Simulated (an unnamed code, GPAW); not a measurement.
## C2 in line between two Al chains: relaxation, then transmission at several levels

Wanted: T(E) of C2 in line between two Al chains at a relaxed geometry in two programs, beside the unrelaxed structure.

Program: GPAW 26.7.0 and the unnamed code. Level of theory: unnamed-code plane waves; relaxation of the junction with the lead ends held, in the first sound run; inputs show where later runs differ. Results are calculated unless marked as measured.

### 1. The starting structure

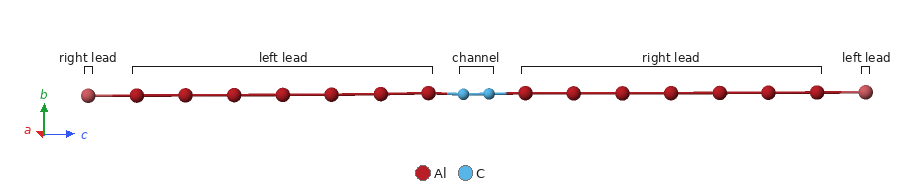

The cell as given, from the side, with the c axis across the page (aluminium red, carbon blue). Some periodic images of atoms are drawn too.

The cell holds 16 atoms: 14 Al and 2 C. Its edges and angles: a = 9.000 Å, b = 9.000 Å, c = 35.951 Å, α = 90.0°, β = 90.0°, γ = 90.0°. Regions: left lead, 7 atoms (7 Al); channel, 2 atoms (2 C); right lead, 7 atoms (7 Al). Vacuum lies along a and b. The structure is stacked along c, and the current runs across the ab planes.

### 2. Relaxing the atoms

Transmission follows bond lengths closely, so the atoms between the held lead ends are relaxed first, from a slightly shaken start that lets symmetry break.

The input, input.yaml:

```yaml
crystal:
  lattice:
    - [9.0, 0.0, 0.0]
    - [0.0, 9.0, 0.0]
    - [0.0, 0.0, 35.9508]
  atoms:
    - { symbol: Al, position: [0.5, 0.5, 0.0333789512] }
    - { symbol: Al, position: [0.5, 0.5, 0.1001368537] }
    - { symbol: Al, position: [0.5, 0.5, 0.1668947562] }
    - { symbol: Al, position: [0.5, 0.5, 0.2336526586] }
    - { symbol: Al, position: [0.5, 0.5, 0.3004105611] }
    - { symbol: Al, position: [0.4980175877, 0.5021026116, 0.3680357773] }
    - { symbol: Al, position: [0.5034364058, 0.506059487, 0.4336049356] }
    - { symbol: C, position: [0.501813924, 0.4987792611, 0.4815652098] }
    - { symbol: C, position: [0.4976538029, 0.5004538745, 0.5164821022] }
    - { symbol: Al, position: [0.4993617633, 0.5037341669, 0.5665496609] }
    - { symbol: Al, position: [0.5019078122, 0.5011504081, 0.6326852734] }
    - { symbol: Al, position: [0.5, 0.5, 0.6995894389] }
    - { symbol: Al, position: [0.5, 0.5, 0.7663473414] }
    - { symbol: Al, position: [0.5, 0.5, 0.8331052438] }
    - { symbol: Al, position: [0.5, 0.5, 0.8998631463] }
    - { symbol: Al, position: [0.5, 0.5, 0.9666210488] }
kpoints:
  mp_grid: { grid: [1, 1, 2] }
hamiltonian:
  xc: pbe
scf:
  occupations: { method: fermi_dirac, width: 0.1 }
relax:
  f_tol: 0.03
  max_steps: 80
  constraints: [{ sites: [0, 1, 2, 3, 4, 11, 12, 13, 14, 15] }]
```

Run with:

```bash
dft run input.yaml --threads 4 --pin off --max-ram 8192MiB --backend cpu --events-out ev --progress --plain --runs-dir out
```

Numbers of over 12 decimals in the logs are rounded to 6 here.

Output:

```text
Engine: dft, aarch64-unknown-linux-gnu
Pseudopotentials: kind: paw
Pseudopotential: Al, paw, valence charge 3, recommended cutoff 420 eV (normal), Al.paw
Pseudopotential: C, paw, valence charge 4, recommended cutoff 420 eV (normal), C.paw
Functional definition: PBE
  parameter kappa = 0.804
  parameter beta = 0.066725
  exchange = pbe_x(kappa = kappa, mu = beta*pi^2/3)
  correlation = pbe_c(beta = beta)
Crystal: 16 atoms, lattice volume = 2912.015 Å³
Basis set: ecut = 420 eV, 56869 PW (Γ), exchange–correlation on 128×128×486 points (8 copies of the dense FFT grid, shifted against one another)
Bands: 41, of which v1, the nominal top of the filled ones, is band 25 counted from 1 (24 counted from 0)
Symmetry: 1 space group operations
Space group: P1 (ITA 1), of the structure as read, at distance tolerance 1.4e-4 Å
k-points: 2
Non-local potential: Al, projectors of the file, l = 0: 2, l = 1: 2, l = 2: 1
Non-local potential: C, projectors of the file, l = 0: 2, l = 1: 2, l = 2: 1
PAW form: soft (Blöchl's): semilocal exchange-correlation on the pseudo side does not see the compensation charge
PAW one-centre angular grid: Al, 110 points (default); XC on 64 Gauss nodes
PAW one-centre angular grid: C, 110 points (default); XC on 64 Gauss nodes
Initial density: superposition of atomic densities (neutral atoms: chi_scale 0, normalization atom), corrected by the library's trained network
Initial wavefunctions: pseudopotential atomic-orbital guess
Functional: x = pbe(κ = 0.804, μ = 0.219515), c = pbe(β = 0.066725)
SCF iter   1: F=—  HF=-7997.949888 eV  |F-HF|=—  |Δ(HF+E_count)|=         —  Δρ=2.41e-3  dr2=6.90e-1  ethr=1.77e-3  ⟨swp⟩=13.0  Hψ=475  notcnv=0
preconditioner: auto → LDOS  [metal: Δε(μ)=0.116 eV  Ē_g=4.302 eV  σ=0.100 eV  W_gap=0.28  n_scr=110 (ndim 8)  ℏωp=4.7 eV  f_vac=0.622  D(μ)=19.46/eV (n_scr^D=68)  β→1.0]
SCF iter   2: F=—  HF=-7997.897179 eV  |F-HF|=—  |Δ(HF+E_count)|=   5.27e-2  Δρ=7.04e-4  dr2=1.20e-1  ethr=1.38e-3  ⟨swp⟩=3.0  Hψ=130  notcnv=0
SCF iter   3: F=—  HF=-7997.897865 eV  |F-HF|=—  |Δ(HF+E_count)|=   6.86e-4  Δρ=2.44e-4  dr2=9.12e-3  ethr=2.41e-4  ⟨swp⟩=1.0  Hψ=82  notcnv=0
SCF iter   4: F=—  HF=-7997.897988 eV  |F-HF|=—  |Δ(HF+E_count)|=   1.23e-4  Δρ=1.32e-4  dr2=8.57e-4  ethr=1.82e-5  ⟨swp⟩=2.0  Hψ=108  notcnv=0
SCF iter   5: F=—  HF=-7997.897952 eV  |F-HF|=—  |Δ(HF+E_count)|=   3.53e-5  Δρ=3.15e-5  dr2=1.21e-4  ethr=1.71e-6  ⟨swp⟩=2.0  Hψ=125  notcnv=0
SCF iter   6: F=-7997.897954 eV  HF=-7997.897959 eV  |F-HF|=4.92e-6  |Δ(HF+E_count)|=   6.87e-6  Δρ=1.21e-5  dr2=1.14e-5  ethr=4.50e-8  ⟨swp⟩=4.0  Hψ=331  notcnv=0
SCF 1 converged in 6 iterations: F = -7997.897954 eV  dr2 = 1.14e-5
  greatest PAW one-centre occupation: 0.710 electrons in one spin orbital (limit 2), on the C atom at site 7 (counted from 0), in its partial waves of l = 0
relax step   1: F+E_penalty+E_count = -7997.89795421 eV  Δ(F+E_penalty+E_count) = +0.000e0 eV  max|allowed force component| = 3.637e0 eV/Å  Δτ_max = 0.0000 Å  (6 SCF iters, dr2 threshold 2.25e-5 eV, accepted)
Initial density: handed on by an earlier stage of this run
Initial wavefunctions: those handed on with the density
iter 1 solved again at ethr=6.79e-4 eV; its pass at ethr=3.10e-3 eV (dr2=3.39e-1 eV) is discarded
SCF iter   1: F=—  HF=-7998.129874 eV  |F-HF|=—  |Δ(HF+E_count)|=         —  Δρ=1.56e-3  dr2=3.37e-1  ethr=6.79e-4  ⟨swp⟩=1.0  Hψ=297  notcnv=0
preconditioner: auto → LDOS  [metal: Δε(μ)=0.116 eV  Ē_g=4.321 eV  σ=0.100 eV  W_gap=0.28  n_scr=110 (ndim 8)  ℏωp=4.7 eV  f_vac=0.607  D(μ)=19.50/eV (n_scr^D=68)  β→1.0]
SCF iter   2: F=—  HF=-7998.098190 eV  |F-HF|=—  |Δ(HF+E_count)|=   3.17e-2  Δρ=8.20e-4  dr2=4.91e-2  ethr=6.74e-4  ⟨swp⟩=2.5  Hψ=160  notcnv=0
SCF iter   3: F=—  HF=-7998.094021 eV  |F-HF|=—  |Δ(HF+E_count)|=   4.17e-3  Δρ=2.05e-4  dr2=3.77e-3  ethr=9.82e-5  ⟨swp⟩=2.0  Hψ=112  notcnv=0
SCF iter   4: F=—  HF=-7998.093956 eV  |F-HF|=—  |Δ(HF+E_count)|=   6.53e-5  Δρ=7.14e-5  dr2=6.53e-4  ethr=7.55e-6  ⟨swp⟩=2.0  Hψ=89  notcnv=0
SCF iter   5: F=-7998.093918 eV  HF=-7998.093950 eV  |F-HF|=3.12e-5  |Δ(HF+E_count)|=   6.31e-6  Δρ=2.63e-5  dr2=5.75e-5  ethr=2.00e-7  ⟨swp⟩=4.0  Hψ=334  notcnv=0
SCF 2 converged in 5 iterations: F = -7998.093918 eV  dr2 = 5.75e-5
  greatest PAW one-centre occupation: 0.705 electrons in one spin orbital (limit 2), on the C atom at site 7 (counted from 0), in its partial waves of l = 0
relax step   2: F+E_penalty+E_count = -7998.09391834 eV  Δ(F+E_penalty+E_count) = -1.960e-1 eV  max|allowed force component| = 1.917e0 eV/Å  Δτ_max = 0.0633 Å  (5 SCF iters, dr2 threshold 1.00e-4 eV, accepted)
iter 1 solved again at ethr=7.76e-4 eV; its pass at ethr=3.10e-3 eV (dr2=3.88e-1 eV) is discarded
SCF iter   1: F=—  HF=-7998.136404 eV  |F-HF|=—  |Δ(HF+E_count)|=         —  Δρ=2.95e-3  dr2=3.84e-1  ethr=7.76e-4  ⟨swp⟩=1.0  Hψ=424  notcnv=0
preconditioner: auto → LDOS  [metal: Δε(μ)=0.099 eV  Ē_g=4.359 eV  σ=0.100 eV  W_gap=0.24  n_scr=110 (ndim 8)  ℏωp=4.7 eV  f_vac=0.607  D(μ)=19.91/eV (n_scr^D=68)  β→1.0]
SCF iter   2: F=—  HF=-7998.097289 eV  |F-HF|=—  |Δ(HF+E_count)|=   3.91e-2  Δρ=1.99e-3  dr2=1.67e-1  ethr=7.69e-4  ⟨swp⟩=2.5  Hψ=165  notcnv=0
SCF iter   3: F=—  HF=-7998.057534 eV  |F-HF|=—  |Δ(HF+E_count)|=   3.98e-2  Δρ=2.40e-4  dr2=4.38e-3  ethr=3.34e-4  ⟨swp⟩=2.0  Hψ=126  notcnv=0
SCF iter   4: F=—  HF=-7998.058124 eV  |F-HF|=—  |Δ(HF+E_count)|=   5.90e-4  Δρ=1.06e-4  dr2=8.88e-4  ethr=8.75e-6  ⟨swp⟩=2.0  Hψ=111  notcnv=0
SCF iter   5: F=—  HF=-7998.058192 eV  |F-HF|=—  |Δ(HF+E_count)|=   6.80e-5  Δρ=4.75e-5  dr2=1.23e-4  ethr=1.78e-6  ⟨swp⟩=2.0  Hψ=130  notcnv=0
SCF iter   6: F=-7998.058188 eV  HF=-7998.058193 eV  |F-HF|=4.92e-6  |Δ(HF+E_count)|=   1.12e-6  Δρ=1.36e-5  dr2=1.35e-5  ethr=2.00e-7  ⟨swp⟩=3.0  Hψ=315  notcnv=0
SCF 3 converged in 6 iterations: F = -7998.058188 eV  dr2 = 1.35e-5
  greatest PAW one-centre occupation: 0.714 electrons in one spin orbital (limit 2), on the C atom at site 8 (counted from 0), in its partial waves of l = 0
relax step   3: F+E_penalty+E_count = -7998.05818775 eV  Δ(F+E_penalty+E_count) = +3.573e-2 eV  max|allowed force component| = 4.800e0 eV/Å  Δτ_max = 0.1725 Å  (6 SCF iters, dr2 threshold 1.00e-4 eV, rejected (line search))
[... from here on, the SCF cycles and remarks between the steps are left out ...]
relax step   4: F+E_penalty+E_count = -7998.16713903 eV  Δ(F+E_penalty+E_count) = -7.322e-2 eV  max|allowed force component| = 2.156e-1 eV/Å  Δτ_max = 0.0841 Å  (8 SCF iters, accepted)
relax step   5: F+E_penalty+E_count = -7998.19206305 eV  Δ(F+E_penalty+E_count) = -2.492e-2 eV  max|allowed force component| = 3.659e-1 eV/Å  Δτ_max = 0.0980 Å  (6 SCF iters, dr2 threshold 2.90e-6 eV, accepted)
relax step   6: F+E_penalty+E_count = -7998.24914702 eV  Δ(F+E_penalty+E_count) = -5.708e-2 eV  max|allowed force component| = 6.291e-1 eV/Å  Δτ_max = 0.1486 Å  (6 SCF iters, dr2 threshold 8.37e-6 eV, accepted)
relax step   7: F+E_penalty+E_count = -7998.35731748 eV  Δ(F+E_penalty+E_count) = -1.082e-1 eV  max|allowed force component| = 7.682e-1 eV/Å  Δτ_max = 0.1950 Å  (5 SCF iters, dr2 threshold 1.00e-4 eV, accepted)
relax step   8: F+E_penalty+E_count = -7998.49827587 eV  Δ(F+E_penalty+E_count) = -1.410e-1 eV  max|allowed force component| = 3.010e-1 eV/Å  Δτ_max = 0.1929 Å  (6 SCF iters, dr2 threshold 1.00e-4 eV, accepted)
relax step   9: F+E_penalty+E_count = -7998.63562671 eV  Δ(F+E_penalty+E_count) = -1.374e-1 eV  max|allowed force component| = 2.357e-1 eV/Å  Δτ_max = 0.1955 Å  (6 SCF iters, dr2 threshold 1.39e-5 eV, accepted)
relax step  10: F+E_penalty+E_count = -7998.70516474 eV  Δ(F+E_penalty+E_count) = -6.954e-2 eV  max|allowed force component| = 1.641e-1 eV/Å  Δτ_max = 0.1934 Å  (6 SCF iters, dr2 threshold 8.53e-6 eV, accepted)
relax step  11: F+E_penalty+E_count = -7998.73640338 eV  Δ(F+E_penalty+E_count) = -3.124e-2 eV  max|allowed force component| = 1.723e-1 eV/Å  Δτ_max = 0.2000 Å  (6 SCF iters, dr2 threshold 1.31e-5 eV, accepted)
relax step  12: F+E_penalty+E_count = -7998.74276113 eV  Δ(F+E_penalty+E_count) = -6.358e-3 eV  max|allowed force component| = 6.839e-2 eV/Å  Δτ_max = 0.1462 Å  (6 SCF iters, dr2 threshold 1.44e-5 eV, accepted)
relax step  13: F+E_penalty+E_count = -7998.74179143 eV  Δ(F+E_penalty+E_count) = +9.697e-4 eV  max|allowed force component| = 1.004e-1 eV/Å  Δτ_max = 0.0837 Å  (9 SCF iters, rejected (line search))
relax step  14: F+E_penalty+E_count = -7998.74439092 eV  Δ(F+E_penalty+E_count) = -1.630e-3 eV  max|allowed force component| = 7.229e-3 eV/Å  Δτ_max = 0.0418 Å  (8 SCF iters, accepted)
SCF iter   1: F=—  HF=-7998.753893 eV  |F-HF|=—  |Δ(HF+E_count)|=         —  Δρ=1.14e-3  dr2=3.23e-2  ethr=2.54e-3  ⟨swp⟩=2.5  Hψ=204  notcnv=0
preconditioner: auto → LDOS  [metal: Δε(μ)=0.011 eV  Ē_g=4.153 eV  σ=0.100 eV  W_gap=0.03  n_scr=110 (ndim 8)  ℏωp=4.7 eV  f_vac=0.601  D(μ)=19.07/eV (n_scr^D=68)  β→1.0]
SCF iter   2: F=—  HF=-7998.749701 eV  |F-HF|=—  |Δ(HF+E_count)|=   4.19e-3  Δρ=5.85e-4  dr2=1.52e-2  ethr=6.45e-5  ⟨swp⟩=2.0  Hψ=137  notcnv=0
SCF iter   3: F=—  HF=-7998.745005 eV  |F-HF|=—  |Δ(HF+E_count)|=   4.70e-3  Δρ=8.54e-5  dr2=3.21e-4  ethr=3.05e-5  ⟨swp⟩=2.0  Hψ=115  notcnv=0
SCF iter   4: F=—  HF=-7998.745029 eV  |F-HF|=—  |Δ(HF+E_count)|=   2.47e-5  Δρ=4.00e-5  dr2=7.73e-5  ethr=6.43e-7  ⟨swp⟩=2.0  Hψ=127  notcnv=0
SCF iter   5: F=—  HF=-7998.744899 eV  |F-HF|=—  |Δ(HF+E_count)|=   1.30e-4  Δρ=1.08e-5  dr2=5.66e-6  ethr=1.55e-7  ⟨swp⟩=2.0  Hψ=110  notcnv=0
SCF iter   6: F=—  HF=-7998.744901 eV  |F-HF|=—  |Δ(HF+E_count)|=   2.40e-6  Δρ=3.77e-6  dr2=9.43e-7  ethr=1.13e-8  ⟨swp⟩=2.0  Hψ=135  notcnv=0
SCF iter   7: F=—  HF=-7998.744902 eV  |F-HF|=—  |Δ(HF+E_count)|=   6.57e-7  Δρ=1.27e-6  dr2=1.42e-7  ethr=1.89e-9  ⟨swp⟩=2.5  Hψ=140  notcnv=0
SCF iter   8: F=-7998.744902 eV  HF=-7998.744902 eV  |F-HF|=8.51e-9  |Δ(HF+E_count)|=   3.07e-8  Δρ=4.63e-7  dr2=2.16e-8  ethr=2.00e-10  ⟨swp⟩=5.0  Hψ=271  notcnv=0
SCF 15 converged in 8 iterations: F = -7998.744902 eV  dr2 = 2.16e-8
relax step  15: F+E_penalty+E_count = -7998.74490207 eV  Δ(F+E_penalty+E_count) = -5.111e-4 eV  max|allowed force component| = 1.483e-2 eV/Å  Δτ_max = 0.0457 Å  (8 SCF iters, accepted)
SCF converged after 8 iterations
Free energy (F): -7998.744902 eV
Harris-Foulkes:  -7998.744902 eV  (|F-HF|=8.51e-9)
Internal energy: -7998.116204 eV  (E = F + TS)
E sigma→0 (E₀):  -7998.430553 eV
Entropy (-TS):   -0.628698 eV (-39.294 meV/atom)
Fermi energy:    -3.030478 eV
--- Per-component energies (eV) ---
  E_band       = -334.425482
  E_kinetic    = 436.776492
  E_local      = -2276.300645  (includes V_loc(G=0)·N_el)
  E_nonlocal   = 214.830305
  E_hartree    = 909.034442
  E_xc         = -607.542928
  E_vxc        = -462.692847  (∫ρ·V_xc dr)
  E_paw        = -6741.640419  (= ΣΔE_a)
  E_vpaw       = -65.107298  (= ΣTr[D̂ρ^β])
  E_aug_tail   = -0.000015  (compensation charges beyond the density's cutoff)
  E_ewald      = 66.726565
  E_smearing   = -0.628698  (= −TS)
  E_closure    = -0.000000  (closes the sum)
  Σ components = -7998.744902   (vs F -7998.744902, Δ=0.00e0)
--- Forces (eV/Å), atoms counted from 1 ---
  atom   1  Al    -0.01152460     0.00177508    -0.02551416
  atom   2  Al    -0.00838106    -0.01384172    -0.02850537
  atom   3  Al     0.05742741     0.05556754    -0.02268464
  atom   4  Al    -0.11229608    -0.10572719    -0.35079618
  atom   5  Al     0.07457497     0.06544500     1.09413992
  atom   6  Al     0.00363303    -0.00162296    -0.00556998
  atom   7  Al     0.00081907     0.00068223    -0.00219706
  atom   8  C      0.00089332    -0.00146293     0.01482827
  atom   9  C      0.00039735    -0.00643151    -0.00150008
  atom  10  Al    -0.00355027     0.00196351    -0.00546864
  atom  11  Al    -0.00436096     0.00539223     0.01038470
  atom  12  Al    -0.06017504     0.07252994    -1.10658224
  atom  13  Al     0.09142836    -0.12404442     0.35292830
  atom  14  Al    -0.04612854     0.06532142     0.02229105
  atom  15  Al     0.00554093    -0.01532708     0.02859624
  atom  16  Al     0.01171153    -0.00026888     0.02569908
  max |Σ_I F_I| component: 4.97e-5 eV/Å
--- Relaxed structure (15 steps of the walk, 13 accepted, 0 SCFs on fresh bases) ---
  F+E_penalty+E_count = -7998.74490207 eV   max|allowed force component| = 1.483e-2 eV/Å
  atoms:
    - { symbol: Al, position: [0.5, 0.5, 0.033379] }
    - { symbol: Al, position: [0.5, 0.5, 0.100137] }
    - { symbol: Al, position: [0.5, 0.5, 0.166895] }
    - { symbol: Al, position: [0.5, 0.5, 0.2336526586] }
    - { symbol: Al, position: [0.5, 0.5, 0.3004105611] }
    - { symbol: Al, position: [0.409982, 0.412830, 0.365596] }
    - { symbol: Al, position: [0.518118, 0.510249, 0.429089] }
    - { symbol: C, position: [0.495961, 0.486841, 0.482555] }
    - { symbol: C, position: [0.501154, 0.486310, 0.517306] }
    - { symbol: Al, position: [0.483767, 0.512413, 0.570830] }
    - { symbol: Al, position: [0.573092, 0.397400, 0.634386] }
    - { symbol: Al, position: [0.5, 0.5, 0.699589] }
    - { symbol: Al, position: [0.5, 0.5, 0.766347] }
    - { symbol: Al, position: [0.5, 0.5, 0.833105] }
    - { symbol: Al, position: [0.5, 0.5, 0.899863] }
    - { symbol: Al, position: [0.5, 0.5, 0.966621] }
```

Run time: 70 s. Hardware: 4 threads of Arm Neoverse V1, shared host; peak memory 2.2 GiB.

The steps of the relaxation:

```csv
step,energy less that of the first step (eV),largest force component (eV/Å)
1,0.0000,3.6370
2,-0.1960,1.9175
3,-0.1602,4.8000
4,-0.2692,0.2156
5,-0.2941,0.3659
6,-0.3512,0.6291
7,-0.4594,0.7682
8,-0.6003,0.3010
9,-0.7377,0.2357
10,-0.8072,0.1641
11,-0.8384,0.1723
12,-0.8448,0.0684
13,-0.8438,0.1004
14,-0.8464,0.0072
15,-0.8469,0.0148
```

Relaxation steps 3, 13 were tried and not accepted.

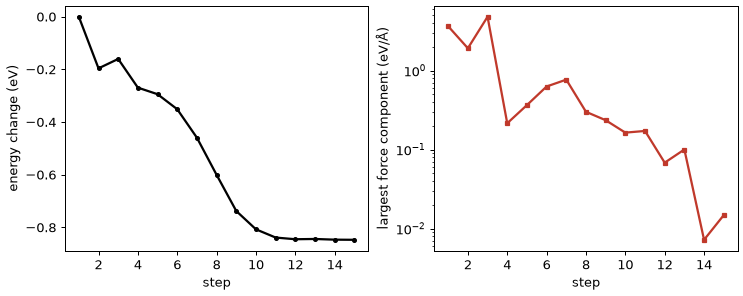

Energy and largest force along the relaxation.

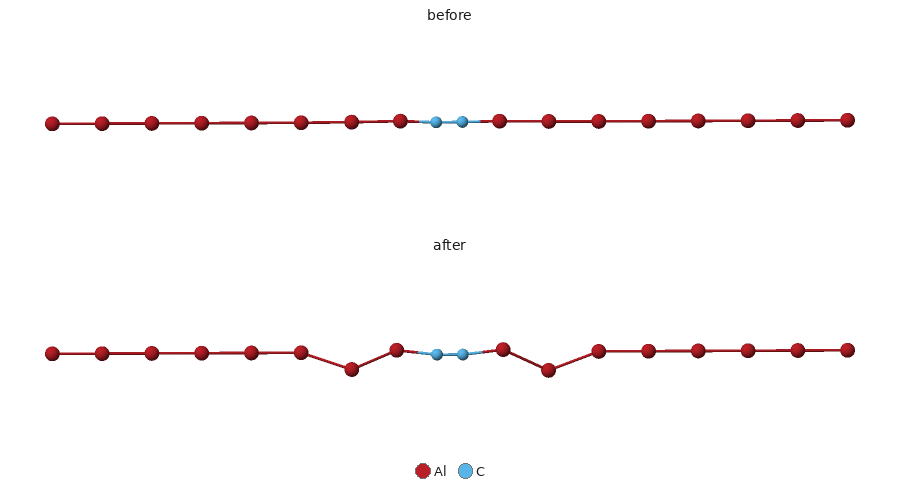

The structure before and after the relaxation, drawn at the same scale.

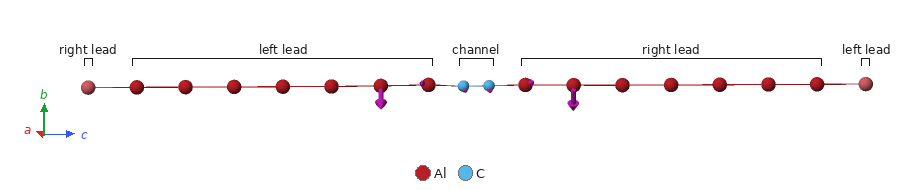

Displacements in the relaxation, exaggerated; the longest in the cell stands for 1.13 Å. Some periodic images of atoms are drawn too.

The atoms that moved most (Å):

```csv
atom,dx,dy,dz,length
Al11,0.641,-0.934,0.061,1.134
Al6,-0.792,-0.803,-0.088,1.132
Al10,-0.140,0.078,0.154,0.222
Al7,0.132,0.038,-0.162,0.213
C9,0.032,-0.127,0.030,0.134
C8,-0.053,-0.107,0.036,0.125
```

Numbers from this step:

```
free energy         : -7998.7449 eV
smearing term TS    : 0.6287 eV
symmetry operations : 1
```

The relaxation lowered the energy of the cell by 0.847 eV.

[end of part 1 of 4]

[Logs are printed without paths, hosts, clocks, repeated set-up lines and the standing remarks that a program may print on its own settings, such as how far it seeks lower states.]

[Hosts, paths, dates, database ids (printed as entryN), source tags and the programs' standing remarks are cut or masked in the printed files.]
